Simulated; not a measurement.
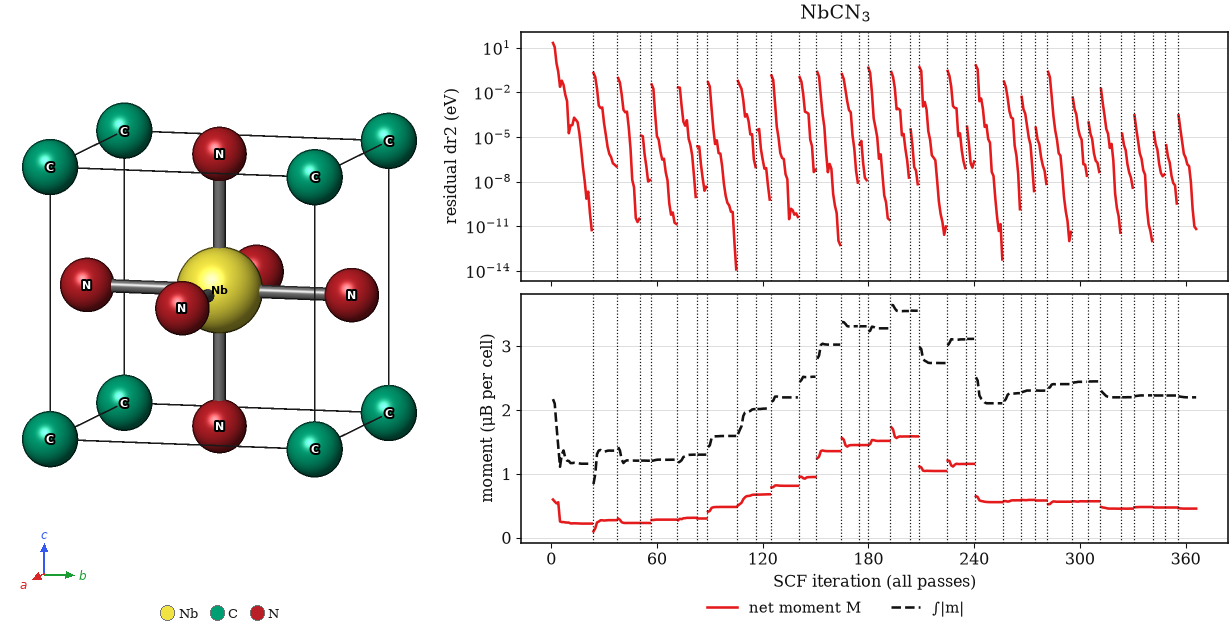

Beside the plot: the structure in its conventional cell.

The plot shows the SCF iterations of a calculation: density residual dr2, magnetic moments. Each stretch between dotted lines is the SCF of one geometry step of a relaxation. dr2 is the charge part; the magnetisation has a residual of its own. Passes 5, 8, 11, 13, 16, 19, 22, 26, 29, 31 and 34 re-solve the same geometry on a plane-wave basis chosen afresh for the new cell.

NbCN₃ (5 atoms in the cell), run with an electronic-structure code.

```
crystal:
  lattice:
    - [4.0739498995, 0.0, 0.0]
    - [0.0, 4.0739498995, 0.0]
    - [0.0, 0.0, 4.0739498995]
  atoms:
    - { symbol: Nb, position: [0.5, 0.5, 0.5] }
    - { symbol: C, position: [0.0, 0.0, 0.0], spin: -1.01 }
    - { symbol: "N", position: [0.0, 0.5, 0.5], spin: 0.81 }
    - { symbol: "N", position: [0.5, 0.0, 0.5], spin: 0.81 }
    - { symbol: "N", position: [0.5, 0.5, 0.0], spin: 0.81 }
basis:
  ecutwfc: "120 eV"
kpoints:
  mp_grid: { grid: [10, 10, 10] }
hamiltonian:
  xc: pbe
scf:
  occupations: { method: gaussian, width: 0.1 }
  max_iter: 100
output:
  forces: true
  eigenvalues: true
  stress: true
magnetization:
  spin_polarized: true
relax:
  adjacent_minimum: "off"
  f_tol: 0.01
  max_steps: 80
  cell: { stress_tol: 0.05 }
```

Run as:
```bash
dft run input.yaml --threads 1 --pin off --max-ram 2560MiB --backend cpu --events-out ev --progress --plain --runs-dir out
```

**How did this run end?**

The run converged; it took 366 iterations in all. There are 34 passes, of 5 to 23 iterations. In pass 1, the residual falls unevenly and jumps up by a factor of two or more 4 times on the way down. The first pass is the longest because it starts from scratch; later ones start from the previous geometry's density. The relaxation met its thresholds.

**How do the moments develop?**

The net moment goes from 0.6 to 0.5 μB per cell, with excursions between 0.1 and 1.7 on the way. ∫|m| ends at 2.2 μB.

**Is anything amiss with this input?**

The input holds a fault (a cutoff far too low). The SCF closed all the same, which doesn't make the results meaningful for the real system.

Time and hardware: the run behind this (5 atoms in its input) took 1.8 min (wall time) on one thread of Arm Neoverse V2, with a peak memory of 0.3 GiB. The host was shared, so the time is rough. The program was a development build.
